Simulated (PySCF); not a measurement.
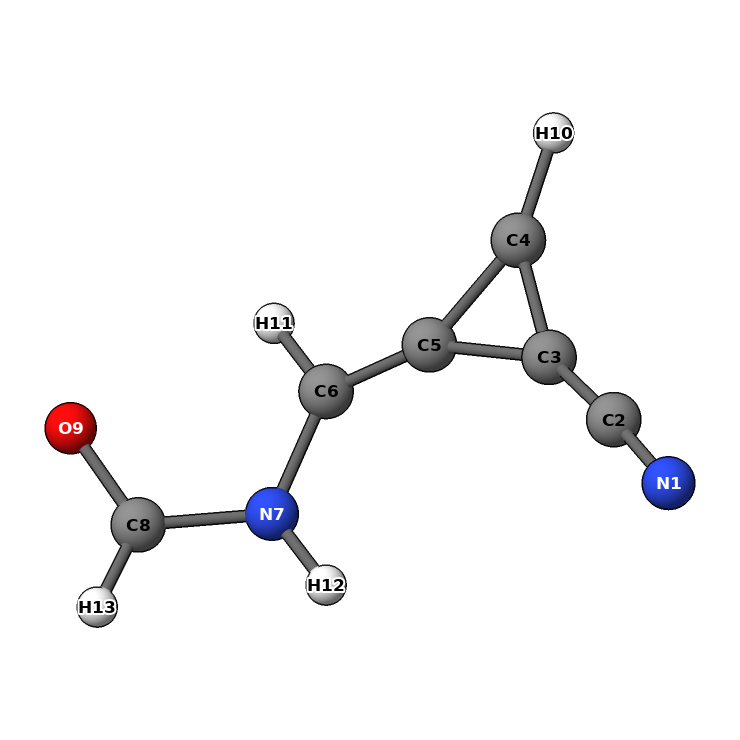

The questions are on isotropic NMR shieldings of the N atoms. Geometry: a frame of a GFN2-xTB molecular-dynamics simulation, not a minimum. Level of theory: GIAO PBE0/pcSseg-1 NMR shielding, non-relativistic, gas phase (PySCF 2.14.0).

Give the isotropic NMR shieldings of the N atoms atom by atom.

```csv
atom,σ (ppm)
N1,−111.6
N7,121.7
```

The PBE0/pcSseg-1 NMR shielding run behind this (13 atoms in its input) needed 51 s of wall time on one thread (processor not recorded).
